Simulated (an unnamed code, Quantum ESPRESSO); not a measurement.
# Ballistic conductance of 12 planar junctions in two codes

Do pwcond's layer matching and a second code's give the same conductance at the Fermi level?

Set-up. Quantum ESPRESSO 7.5 (pw.x, pwcond.x; lead and junction from one periodic cell, ewind 4 Ry, epsproj 1e-5, nz1 7) and the unnamed code (PAW) on the same atoms and the same mesh across the current. Geometries are as built. G counts both spins, in G₀ = 2e²/h = 77.48 µS.

What came out:

| junction | level of pw.x | lead channels per spin | pwcond (G₀) | unnamed code (G₀) | ratio | area over G (fΩ m²) |
| --- | --- | --- | --- | --- | --- | --- |
| vacuum gap of 3.5 Å between two Pt(111) faces | LDA, GBRV ultrasoft | 1.89 | 0.563 | 0.556 | 1.01 | 1.56 |
| vacuum gap of 3.5 Å between two Rh(100) faces ‡ | PBE, GBRV ultrasoft | 1.80 | 0.561 | 0.704 | 0.80 | in doubt |
| 4 layers of Na in Ca(100), on the host's sites | PBE, GBRV ultrasoft | 1.10 | 0.557 | 0.557 | 1.00 | 3.53 |
| 1 layer of Nb in Pb(100), on the host's sites | PBE, GBRV ultrasoft | 1.55 | 0.55 | 0.533 | 1.03 | 2.97 |
| vacuum gap of 3.5 Å between two Ta(100) faces | PBE, JTH PAW | 2.60 | 0.532 | 0.522 | 1.02 | 2.67 |
| 1 layer of Mo in Pd(100), on the host's sites ‡ | PBEsol, GBRV ultrasoft | 1.89 | 0.491 | 0.415 | 1.18 | 2.04 |
| 2 layers of Pt in Cu(100), on the host's sites | PBE, GBRV ultrasoft | 0.89 | 0.479 | 0.434 | 1.10 | 1.79 |
| 2 layers of Fe in W(110), on the host's sites † | PBE, JTH PAW | - | 0.466 | 0.438 | 1.07 | 1.98 |
| vacuum gap of 3.5 Å between two Ag(100) faces | LDA, GBRV ultrasoft | 0.92 | 0.466 | 0.466 | 1.00 | 2.39 |
| 1 layer of W in Li(110), on the host's sites | PBE, JTH PAW | 0.90 | 0.462 | 0.461 | 1.00 | 2.34 |
| vacuum gap of 4.0 Å between two Li(100) faces ‡ | LDA, GBRV ultrasoft | 1.09 | 0.457 | 0.464 | 0.99 | 3.34 |
| 4 layers of Pd in Mo(110), on the host's sites | PBEsol, GBRV ultrasoft | 0.97 | 0.395 | 0.39 | 1.01 | 2.31 |

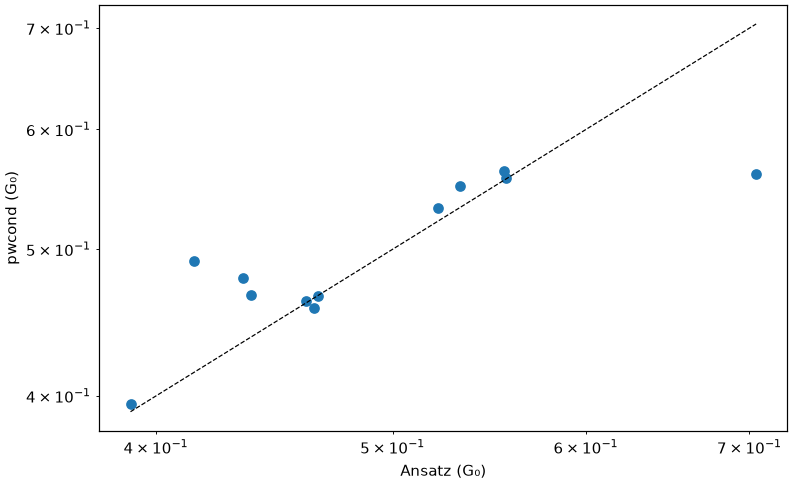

Conductance by pwcond against that by the unnamed code.

**Reading.** The conductance spans 0.395 to 0.563 G₀. The codes agree within 5 % on 8 and within 15 % on 10 of 12 junctions; the widest gap is a ratio of 0.80 (vacuum gap of 3.5 Å between two Rh(100) faces ‡), where at least one of the two values is off. By hand, for the first row: A/G = 6.825e−20 m² / (0.563 × 7.748e−5 S) = 1.56 fΩ m².

What the numbers leave out: ‡ marks rows that fail one of these tests: mean channel counts within 15 %, counts alike on 88 % of the mesh's weight, T within a factor of two, a step under 100 meV across the lead's period. They stay in the counts above, and unmarked rows can lie close to these limits. † keeps a magnetic moment. Rows without a moment ran or ended unpolarised, and spin-orbit coupling is left out. Leads are short, and the mesh across the current differs between rows and was not tested: the channel count of one lead shows how much it matters. Vacuum gaps count between atomic planes. Rows were grouped by the size of G.

Measured cost of this study's runs, whether or not they are used above, on shared hosts:

| program | run | level | formula | atoms | k-mesh | cutoff | hardware | runs | wall time |
| --- | --- | --- | --- | --- | --- | --- | --- | --- | --- |
| unnamed code | SCF and transmission | LDA | Pt; Ag | 16 to 18 | 8×8×1 to 10×10×1 | 420 eV | 4 threads of Arm Neoverse V2 | 2 | 20 s each |
| unnamed code | SCF and transmission | PBE | various | 14 to 20 | 6×6×1 to 9×9×1 | 420 eV | 4 threads of Arm Neoverse V2 | 4 | 15 to 61 s each |
| unnamed code | SCF and transmission | PBEsol | MoPd17 | 18 | 9×9×1 | 420 eV | 4 threads of Intel Xeon 6975P-C (Granite Rapids) | 1 | 19 s |
| unnamed code | SCF and transmission | PBE | Cu6Pt | 14 | 9×9×1 | 420 eV | 4 threads of Arm Neoverse V1 | 1 | 16 s |
| unnamed code | SCF and transmission | PBE, spin-polarised | FeW8 | 18 | 9×10×1 | 420 eV | 4 threads of Arm Neoverse V2 | 1 | 2.8 min |
| unnamed code | SCF and transmission | PBE | Li13W | 14 | 8×10×1 | 420 eV | 2 threads of Arm Neoverse V2 | 1 | 44 s |
| unnamed code | SCF and transmission | LDA | Li | 16 | 7×7×1 | 420 eV | 2 threads of Arm Neoverse N1 | 1 | 70 s |
| unnamed code | SCF and transmission | PBEsol | Mo4Pd | 20 | 9×11×1 | 420 eV | 4 threads of Arm Neoverse V1 | 1 | 72 s |

Each time is that of one step. Some steps read the files of earlier runs, which need not all be listed here.
